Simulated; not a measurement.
# Ga2S3 (alpha (ferroelectric) quintuple layer): a band-gap study from PBE to G0W0 at the band limit, part 2 of 2

The study climbs from cheap functionals to G0W0 on Ga2S3 (alpha (ferroelectric) quintuple layer) and then asks what each convergence step is worth.

Density functionals, hybrids, G0W0, plane waves, PAW. Known limits of the many-body steps: not at the basis limit; coarse mesh for a sheet; no spin-orbit coupling.

So far. Step 6 (PBE0): The gap stands +1.63 eV against PBE. Step 7 (G0W0, 6×6×1 mesh, 79 empty bands, screening to 19.5 eV …): The gap on the mesh goes from 1.65 eV to 3.04 eV, a correction of +1.40 eV. Between the two edge states, bare exchange in place of the xc potential would open the gap by 6.71 eV, and correlation takes back 5.32 eV.

In doubt: masses and optical values from hybrid runs of this build are listed as unsure (step 12), which bears on the screening that GW takes from such a start.

**8. G0W0, 6×6×1 mesh, 223 empty bands, screening to 39 eV, PAW set soft_1 files**

Level of this step: G0W0 on PBE, plane waves, PAW; PAW set soft_1.

Another rung: the empty bands reach about as high as the screening cutoff, so the two stay in balance.

Contents of input.yaml:

```yaml
crystal:
  lattice:
    - [3.6458057, 0.0, 0.0]
    - [-1.82290285, 3.1573603534, 0.0]
    - [0.0, 0.0, 35.1]
  atoms:
    - { symbol: S, position: [0.0, 0.0, 0.5847783428] }
    - { symbol: Ga, position: [0.3333333333, 0.6666666667, 0.5548184617] }
    - { symbol: S, position: [0.3333333333, 0.6666666667, 0.4916661319] }
    - { symbol: Ga, position: [0.6666666667, 0.3333333333, 0.4476090537] }
    - { symbol: S, position: [0.0, 0.0, 0.4152216572] }
  periodic: [true, true, false]
kpoints:
  mp_grid: { grid: [6, 6, 1] }
hamiltonian:
  xc: pbe
  pseudopotentials: { kind: paw, paw: { folder: soft_1 } }
scf:
  occupations: { method: fixed }
gw:
  n_empty_bands: 223
  ecut_chi: 39.0
  qp_bands: [v2, c2]
  qp_kpoints: band_edges
  screening: { model: contour_deformation }
```

Started as:

```bash
$ dft run input.yaml --threads 4 --pin off --max-ram 17510MiB --backend cpu --events-out ev --progress --plain --runs-dir out
```

Numbers of over 12 decimals in the logs are rounded to 6 here.

What it wrote:

```text
[...]
Crystal: 5 atoms, lattice volume = 404.040 Å³
Basis set: ecut = 420 eV, 7797 PW (Γ)
Bands: 27, of which v1, the nominal top of the filled ones, is band 22 counted from 1 (21 counted from 0)
Symmetry: 6 space group operations
[...]
k-points: 7 of 36 (time reversal used)
[...]
1    24     -2.7255    -9.9722    -3.4453   -14.5237  0.7686    -1.5859    -1.6193  root
[...]
6    21     -7.9701   -18.1620     2.5603   -15.1752  0.7272    -8.4029    -8.3967  root
     6    22     -6.4650   -17.9201     2.5664   -14.9534  0.7345    -6.8694    -6.8652  root
     6    23     -3.5366    -8.9272    -3.1664   -13.0043  0.7757    -2.6083    -2.6259  root
     6    24     -2.8323   -10.2003    -3.5323   -14.9613  0.7648    -1.5579    -1.6036  root
[key lines of the parts left out:]
SCF converged after 11 iterations
Free energy (F): -10275.242010 eV
Fermi energy:    -6.120511 eV
```

It took 79 s on 4 threads of Arm Neoverse V2, shared host; peak memory 2.3 GiB.

Numbers from this step:

```
bands summed                                 : 245
plane waves in the screening matrix          : 197
G0W0 gap on the mesh                         : 2.977 eV
k of the valence top                         : 0, 0.1667, 0
k of the conduction bottom                   : 0, 0, 0
starting gap on the mesh                     : 1.646 eV
least direct G0W0 gap on the computed points : 3.207 eV
```

Against the run with 6×6×1 mesh, 79 empty bands, screening to 19.5 eV, PAW set soft_1 files, the gap moves by −0.07 eV.

**9. G0W0, 6×6×1 mesh, 480 empty bands, screening to 65 eV, PAW set soft_1 files**

input.yaml, as its differences from that of step 8:

```diff
@@ -19,5 +19,6 @@
   occupations: { method: fixed }
+  convergence: { dr2_threshold: 1.0e-10 }
 gw:
-  n_empty_bands: 223
-  ecut_chi: 39.0
+  n_empty_bands: 480
+  ecut_chi: 65.0
   qp_bands: [v2, c2]
```

What it wrote:

```text
[...]
Crystal: 5 atoms, lattice volume = 404.040 Å³
Basis set: ecut = 420 eV, 7797 PW (Γ)
Bands: 27, of which v1, the nominal top of the filled ones, is band 22 counted from 1 (21 counted from 0)
Symmetry: 6 space group operations
[...]
k-points: 7 of 36 (time reversal used)
[...]
1    24     -2.7255    -9.9722    -3.6864   -14.5237  0.7643    -1.8420    -1.8604  root
[...]
6    21     -7.9701   -18.1620     2.3729   -15.1752  0.7232    -8.5979    -8.5840  root
     6    22     -6.4649   -17.9200     2.3550   -14.9534  0.7289    -7.0867    -7.0765  root
     6    23     -3.5365    -8.9273    -3.3718   -13.0043  0.7727    -2.8217    -2.8313  root
     6    24     -2.8323   -10.2003    -3.7727   -14.9613  0.7602    -1.8177    -1.8439  root
[key lines of the parts left out:]
SCF converged after 14 iterations
Free energy (F): -10275.242010 eV
Fermi energy:    -6.120447 eV
```

It took 5.7 min on 4 threads; peak memory 5.1 GiB; 22 min of CPU time.

Numbers from this step:

```yaml
bands_summed: 502
plane_waves_in_the_screening_matrix: 521
g0w0_gap_on_the_mesh: 3.015 eV
k_of_the_valence_top: 0, 0.1667, 0
k_of_the_conduction_bottom: 0, 0, 0
starting_gap_on_the_mesh: 1.646 eV
least_direct_g0w0_gap_on_the_computed_points: 3.237 eV
```

Against the run with 6×6×1 mesh, 223 empty bands, screening to 39 eV, PAW set soft_1 files, the gap moves by +0.04 eV.

**10. G0W0, 6×6×1 mesh, 883 empty bands, screening to 97.5 eV, PAW set soft_1 files**

input.yaml, as its differences from that of step 9:

```diff
@@ -19,6 +19,5 @@
   occupations: { method: fixed }
-  convergence: { dr2_threshold: 1.0e-10 }
 gw:
-  n_empty_bands: 480
-  ecut_chi: 65.0
+  n_empty_bands: 883
+  ecut_chi: 97.5
   qp_bands: [v2, c2]
```

What it wrote:

```text
[...]
Crystal: 5 atoms, lattice volume = 404.040 Å³
Basis set: ecut = 420 eV, 7797 PW (Γ)
Bands: 27, of which v1, the nominal top of the filled ones, is band 22 counted from 1 (21 counted from 0)
Symmetry: 6 space group operations
[...]
k-points: 7 of 36 (time reversal used)
[...]
SCF iter   1: F=—  HF=-10276.096191 eV  |F-HF|=—  |Δ(HF+E_count)|=         —  Δρ=2.50e-2  dr2=3.43e0  ethr=3.10e-3  ⟨swp⟩=7.6  Hψ=1009  notcnv=0  defer=21
[...]
SCF iter  11: F=-10275.242010 eV  HF=-10275.242010 eV  |F-HF|=1.47e-8  |Δ(HF+E_count)|=   3.15e-7  Δρ=2.53e-6  dr2=2.79e-8  ethr=2.27e-10  ⟨swp⟩=18.3  Hψ=1403  notcnv=0
SCF 1 converged in 11 iterations: F = -10275.242010 eV  dr2 = 2.79e-8
[...]
G₀W₀ screening: q 1/7
[... further progress lines ...]
SCF converged after 11 iterations
Free energy (F): -10275.242010 eV
[...]
Internal energy: -10275.242010 eV  (E = F + TS)
E sigma→0 (E₀):  -10275.242010 eV
Fermi energy:    -6.120511 eV
[...]
--- Band table (eV; the first three rows and the last of 7) ---
  k-point 0: bands = [... 18 lower, -6.4487, -6.4487, -6.3179, -6.3179, -4.4748, -3.2068, -1.6442 (-1.6443°), -1.1248, ... 1 higher]
  k-point 1: bands = [... 18 lower, -7.2609, -7.1447, -6.8270, -6.1205, -3.5699, -2.7255, -1.8005 (-1.8005°), -0.8298, ... 1 higher]
  k-point 2: bands = [... 18 lower, -7.9892, -7.8761, -6.9383, -6.2623, -3.9869, -3.4188, -2.3135, -0.6631, ... 1 higher]
  k-point 6: bands = [... 18 lower, -8.7532, -8.4567, -7.9701, -6.4650, -3.5366, -2.8323, -1.3624, -0.3733, ... 1 higher]
  ° read free of the cell's end (the report's vacuum.weakly_bound_levels)
[...]
0    21     -6.3179   -18.7194     1.9933   -15.9870  0.7389    -7.0701    -7.0570  root
     0    22     -6.3179   -18.7194     1.9933   -15.9870  0.7389    -7.0701    -7.0570  root
     0    23     -4.4748   -10.2274    -3.4325   -14.3196  0.7772    -3.8079    -3.8150  root
     0    24     -3.2068   -10.3623    -3.7109   -14.7603  0.7746    -2.5107    -2.5197  root
     1    21     -6.8270   -17.7457     2.1861   -14.7759  0.7274    -7.6295    -7.6107  root
     1    22     -6.1205   -18.6816     1.8965   -16.0609  0.7401    -6.8563    -6.8446  root
     1    23     -3.5699   -10.6201    -3.6748   -15.0360  0.7653    -2.8177    -2.8287  root
     1    24     -2.7255    -9.9722    -3.8604   -14.5237  0.7625    -2.0232    -2.0344  root
     2    21     -6.9383   -17.7063     2.2463   -14.6824  0.7196    -7.7365    -7.7159  root
     2    22     -6.2623   -18.6351     1.9633   -15.9284  0.7384    -7.0186    -7.0057  root
     2    23     -3.9869    -9.3981    -3.4741   -13.5017  0.7744    -3.3505    -3.3573  root
     2    24     -3.4188    -9.5156    -3.7388   -13.9384  0.7700    -2.7254    -2.7348  root
     3    21     -6.8996   -17.6843     2.2725   -14.6336  0.7173    -7.6986    -7.6778  root
     3    22     -6.3648   -18.6235     2.0081   -15.8614  0.7372    -7.1327    -7.1189  root
     3    23     -4.2795    -9.5272    -3.3309   -13.4410  0.7753    -3.6912    -3.6966  root
     3    24     -3.9079    -9.4641    -3.5933   -13.7381  0.7751    -3.2188    -3.2273  root
     5    21     -7.3245   -18.0289     2.1802   -15.0783  0.7242    -8.1153    -8.0949  root
     5    22     -6.5548   -17.8572     2.1548   -14.9243  0.7273    -7.3500    -7.3328  root
     5    23     -3.5431    -9.9608    -3.4777   -14.0629  0.7664    -2.9114    -2.9187  root
     5    24     -3.0692   -10.0811    -3.8213   -14.6703  0.7615    -2.2877    -2.3014  root
     6    21     -7.9701   -18.1620     2.2224   -15.1752  0.7206    -8.7574    -8.7346  root
     6    22     -6.4650   -17.9201     2.1869   -14.9534  0.7256    -7.2620    -7.2447  root
     6    23     -3.5366    -8.9272    -3.5117   -13.0043  0.7714    -2.9653    -2.9712  root
     6    24     -2.8323   -10.2003    -3.9496   -14.9613  0.7582    -2.0042    -2.0208  root
```

Wall time 21 min (4 threads); peak memory 12 GiB.

This step gave:

| Item | Value |
| --- | --- |
| bands summed | 905 |
| plane waves in the screening matrix | 819 |
| q-points in the mesh | 36 |
| G0W0 gap on the mesh | 3.030 eV |
| k of the valence top | 0, 0.1667, 0 |
| k of the conduction bottom | 0, 0, 0 |
| starting gap on the mesh | 1.646 eV |
| Z at the valence top | 0.7401 |
| Z at the conduction bottom | 0.7772 |
| least direct G0W0 gap on the computed points | 3.242 eV |

Against the run with 6×6×1 mesh, 480 empty bands, screening to 65 eV, PAW set soft_1 files, the gap moves by +0.014 eV.

Limits: finite bands, cutoff and mesh; coarse mesh for a sheet; no spin-orbit coupling. v1 is the top filled band, c1 the lowest empty one. The levels before and after the correction (eV, zero at the valence-band top of each column):

```tsv
	conduction bottom	valence top
Kohn-Sham	1.65	0.00
G0W0	3.03	0.00
```

```tsv
	level	occupation	energy (eV)
Kohn-Sham	Γ v2-v1	2	-0.197
Kohn-Sham	Γ c1	0	1.646
Kohn-Sham	Γ c2	0	2.914
Kohn-Sham	(0 0.167 0) v2	2	-0.706
Kohn-Sham	(0 0.167 0) v1	2	0.000
Kohn-Sham	(0 0.167 0) c1	0	2.551
Kohn-Sham	(0 0.167 0) c2	0	3.395
G0W0	Γ v2-v1	2	-0.212
G0W0	Γ c1	0	3.030
G0W0	Γ c2	0	4.325
G0W0	(0 0.167 0) v2	2	-0.766
G0W0	(0 0.167 0) v1	2	0.000
G0W0	(0 0.167 0) c1	0	4.016
G0W0	(0 0.167 0) c2	0	4.810
```

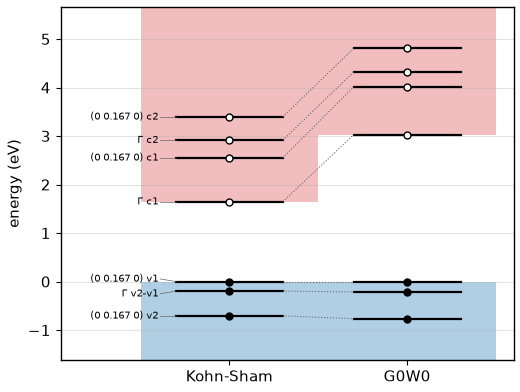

Levels before and after the correction. Shaded: valence and conduction bands. Filled marks are occupied levels, open marks empty ones.

How the two edges are built up, in eV (the quasiparticle level is the starting level plus Σx plus Σc less Vxc):

```tsv
run	edge	start	Σx	Σc	Vxc	Z	QP
101 bands	valence top	-6.12	-18.68	2.52	-16.06	0.76	-6.22
101 bands	conduction bottom	-4.47	-10.23	-2.79	-14.32	0.79	-3.17
245 bands	valence top	-6.12	-18.68	2.32	-16.06	0.75	-6.42
245 bands	conduction bottom	-4.47	-10.23	-3.06	-14.32	0.78	-3.45
502 bands	valence top	-6.12	-18.68	2.08	-16.06	0.74	-6.66
502 bands	conduction bottom	-4.47	-10.23	-3.26	-14.32	0.78	-3.64
905 bands	valence top	-6.12	-18.68	1.90	-16.06	0.74	-6.84
905 bands	conduction bottom	-4.47	-10.23	-3.43	-14.32	0.78	-3.81
```

**11. G0W0@PBE, 3×3×1 mesh, 223 empty bands, screening to 39 eV, PAW set soft_1 files**

Only the mesh changes. It samples the long-range screening, which converges on its own terms. Bands and cutoff differ from the step before, so it is read against an earlier run that matches them.

input.yaml, as its differences from that of step 10:

```diff
@@ -13,3 +13,3 @@
 kpoints:
-  mp_grid: { grid: [6, 6, 1] }
+  mp_grid: { grid: [3, 3, 1] }
 hamiltonian:
@@ -20,4 +20,4 @@
 gw:
-  n_empty_bands: 883
-  ecut_chi: 97.5
+  n_empty_bands: 223
+  ecut_chi: 39.0
   qp_bands: [v2, c2]
```

What it wrote:

```text
[...]
Crystal: 5 atoms, lattice volume = 404.040 Å³
Basis set: ecut = 420 eV, 7797 PW (Γ)
Bands: 27, of which v1, the nominal top of the filled ones, is band 22 counted from 1 (21 counted from 0)
Symmetry: 6 space group operations
[...]
k-points: 3 of 9 (time reversal used)
[...]
1    23     -3.9311    -9.3091    -3.3857   -13.4808  0.7629    -3.1300    -3.1451  root
     1    24     -3.3613    -9.3486    -3.6745   -13.9134  0.7582    -2.4475    -2.4710  root
     2    21     -7.9020   -18.0104     2.6578   -15.1637  0.7040    -8.0881    -8.0909  root
     2    22     -6.4033   -17.8134     2.6792   -14.9366  0.7224    -6.6020    -6.6009  root
     2    23     -3.4864    -9.0000    -3.3223   -13.0060  0.7630    -2.7913    -2.8027  root
     2    24     -2.7597   -10.3432    -3.6156   -14.9361  0.7533    -1.7535    -1.7823  root
[key lines of the parts left out:]
SCF converged after 11 iterations
Free energy (F): -10274.795206 eV
Fermi energy:    -6.188319 eV
```

It took 23 s on 4 threads; peak memory 1.7 GiB; 84 s of CPU time.

Numbers from this step:

```
bands summed                                 : 245
plane waves in the screening matrix          : 197
G0W0 gap on the mesh                         : 2.785 eV
k of the valence top                         : 0, 0.3333, 0
k of the conduction bottom                   : 0, 0, 0
starting gap on the mesh                     : 1.780 eV
least direct G0W0 gap on the computed points : 2.860 eV
```

Against the run with 6×6×1 mesh, 223 empty bands, screening to 39 eV, PAW set soft_1 files, the gap moves by −0.19 eV, while the start moved by +0.13 eV. A band edge is found at another k point on this mesh.

**12. G0W0@HSE06, 6×6×1 mesh, 223 empty bands, screening to 39 eV, PAW set soft_1 files**

One-shot GW remembers its start. Another functional's orbitals and levels show by how much.

This step: G0W0 on HSE06, plane waves, PAW; PAW set soft_1.

input.yaml, as its differences from that of step 11:

```diff
@@ -13,5 +13,5 @@
 kpoints:
-  mp_grid: { grid: [3, 3, 1] }
+  mp_grid: { grid: [6, 6, 1] }
 hamiltonian:
-  xc: pbe
+  xc: hse06
   pseudopotentials: { kind: paw, paw: { folder: soft_1 } }
```

What it wrote:

```text
[...]
Crystal: 5 atoms, lattice volume = 404.040 Å³
Basis set: ecut = 420 eV, 7797 PW (Γ)
Bands: 27, of which v1, the nominal top of the filled ones, is band 22 counted from 1 (21 counted from 0)
Symmetry: 6 space group operations
[...]
k-points: 7 of 36 (time reversal used)
[...]
1    23     -3.2019   -10.0556    -3.1042   -14.1683  0.8087    -2.1800    -2.1933  root
     1    24     -2.2863    -9.2981    -3.2348   -13.4682  0.8067    -1.3383    -1.3509  root
[...]
6    21     -8.7005   -18.1166     2.2825   -15.7753  0.7729    -8.7593    -8.7592  root
     6    22     -7.1480   -17.9421     2.3177   -15.5841  0.7754    -7.1884    -7.1884  root
     6    23     -3.2565    -8.2974    -3.0155   -12.1182  0.8119    -2.4433    -2.4511  root
     6    24     -2.3958    -9.7269    -3.2613   -14.0442  0.8027    -1.3227    -1.3399  root
[key lines of the parts left out:]
Free energy (F): -10277.978494 eV
Fermi energy:    -6.760363 eV
```

Wall time 5.5 min (4 threads); peak memory 5.6 GiB; 21 min of CPU time.

This step gave:

| Property | Result |
| --- | --- |
| bands summed | 245 |
| plane waves in the screening matrix | 197 |
| G0W0 gap on the mesh | 3.468 eV |
| k of the valence top | 0, 0.1667, 0 |
| k of the conduction bottom | 0, 0, 0 |
| starting gap on the mesh | 2.600 eV |
| least direct G0W0 gap on the computed points | 3.715 eV |

Against the run with 6×6×1 mesh, 223 empty bands, screening to 39 eV, PAW set soft_1 files on PBE, the gap moves by +0.49 eV, while the start moved by +0.95 eV.

**13. G0W0@PBE, 9×9×1 mesh, 223 empty bands, screening to 39 eV, PAW set soft_1 files**

This step: G0W0 on PBE, plane waves, PAW; PAW set soft_1.

input.yaml, as its differences from that of step 12:

```diff
@@ -13,5 +13,5 @@
 kpoints:
-  mp_grid: { grid: [6, 6, 1] }
+  mp_grid: { grid: [9, 9, 1] }
 hamiltonian:
-  xc: hse06
+  xc: pbe
   pseudopotentials: { kind: paw, paw: { folder: soft_1 } }
```

What it wrote:

```text
[...]
Crystal: 5 atoms, lattice volume = 404.040 Å³
Basis set: ecut = 420 eV, 7797 PW (Γ)
Bands: 27, of which v1, the nominal top of the filled ones, is band 22 counted from 1 (21 counted from 0)
Symmetry: 6 space group operations
[...]
k-points: 12 of 81 (time reversal used)
[...]
1    24     -2.7657   -10.6727    -3.3363   -15.1665  0.7733    -1.5748    -1.6082  root
[...]
11    21     -7.9732   -18.1748     2.5497   -15.1759  0.7296    -8.4291    -8.4224  root
    11    22     -6.4679   -17.9276     2.5537   -14.9543  0.7365    -6.8920    -6.8876  root
    11    23     -3.5388    -8.9223    -3.1469   -13.0048  0.7782    -2.5859    -2.6032  root
    11    24     -2.8350   -10.1866    -3.5194   -14.9621  0.7668    -1.5328    -1.5789  root
[key lines of the parts left out:]
SCF converged after 11 iterations
Free energy (F): -10275.249717 eV
Fermi energy:    -6.142354 eV
```

Wall time 4.2 min (4 threads); peak memory 2.3 GiB; 16 min of CPU time.

Numbers from this step:

* bands summed: 245
* plane waves in the screening matrix: 197
* G0W0 gap on the mesh: 3.025 eV
* k of the valence top: 0, 0.1111, 0
* k of the conduction bottom: 0, 0, 0
* starting gap on the mesh: 1.665 eV
* least direct G0W0 gap on the computed points: 3.240 eV

Against the run with 3×3×1 mesh, 223 empty bands, screening to 39 eV, PAW set soft_1 files, the gap moves by +0.24 eV, while the start moved by −0.11 eV. A band edge is found at another k point on this mesh.

**14. The ladder**

Times are wall times on 4 threads of Arm Neoverse V2, shared host, good to a factor of about two. G0W0 rows are gaps on the mesh, lowered by the amount that the mesh misses the start's edges, a rough step that assumes the same correction there.

```tsv
level	gap (eV)	least direct gap (eV)	time
PBE	1.65	1.84	7 s
PBE+SOC	1.65	1.81	62 s
r2SCAN	2.11	2.32	12 s
HSE06	2.60	2.82	1.8 min
PBE0	3.28	3.50	1.7 min
G0W0@PBE (79 empty bands)	3.04	-	27 s
G0W0@PBE (223 empty bands)	2.98	-	79 s
G0W0@PBE (480 empty bands)	3.02	-	5.7 min
G0W0@PBE (883 empty bands)	3.03	-	21 min
G0W0@PBE (223 empty bands, 3×3×1)	2.65	-	23 s
G0W0@HSE06 (223 empty bands)	3.47	-	5.5 min
G0W0@PBE (223 empty bands, 9×9×1)	3.01	-	4.2 min
```

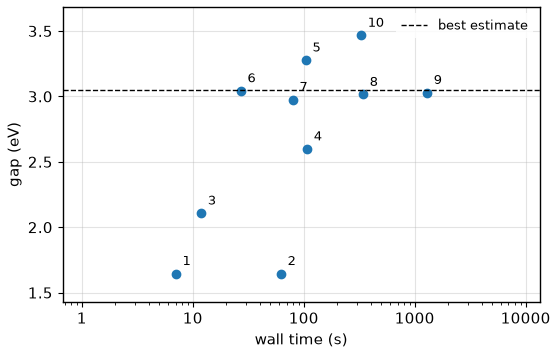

Result against wall time. Points are numbered: 1 PBE; 2 PBE+SOC; 3 r2SCAN; 4 HSE06; 5 PBE0; 6 G0W0@PBE 101; 7 G0W0@PBE 245; 8 G0W0@PBE 502; 9 G0W0@PBE 905; 10 G0W0@HSE06.

**15. Adding up the best estimate**

```tsv
term	eV	running total (eV)
G0W0 on the mesh, top rung	3.030	3.030
to the limit, by a line in one over the bands through the two top rungs	+0.018	3.047
spin-orbit change, from PBE (not told from zero)	+0.000	3.047
```

Changes that are not added in, each against a run with equal bands and cutoff:

```tsv
change	eV
start HSE06	+0.49
```

**16. Outcome**

```yaml
pbe_gap: 1.65 eV, indirect
hse06: 2.60 eV
pbe0: 3.28 eV
g0w0_top_rung_on_the_mesh: 3.03 eV
best_estimate_g0w0_pbe_with_spin_orbit_change: 3.05 eV
gw_settings_of_the_top_rung: 6×6×1 mesh, 883 empty bands, screening to 97.5 eV, PAW set soft_1 files
known_limits: one-shot GW, static lattice; coarse mesh for a sheet
```

In words: The best estimate for G0W0@PBE is 3.05 eV, indirect by PBE, against 1.65 eV at the start. The pair of rungs below gives a limit +0.005 eV away. Of the changes left open the largest, +0.49 eV, comes from starting at HSE06. Among the functionals PBE0 comes nearest: +0.23 eV from the estimate. All runs took 44 min, 89 % of it in G0W0. The mesh in the plane is coarse for a sheet; gap and any exciton binding can still move on denser ones.

[Paths, hosts, dates, memory and timing lines, banners, echoed tables and standing remarks are left out of the program output.]

[Logs are printed without paths, hosts, clocks, repeated set-up lines and the standing remarks that a program may print on its own settings, such as how far it seeks lower states.]

[Runs of the session that timed out or met a known fault of the program may be left out.]

[Cells called generated may have been cut or substituted from an entry of the Crystallography Open Database or the Materials Project.]

[Hosts, paths, dates, database ids (printed as entryN), source tags and the programs' standing remarks are cut or masked in the printed files.]
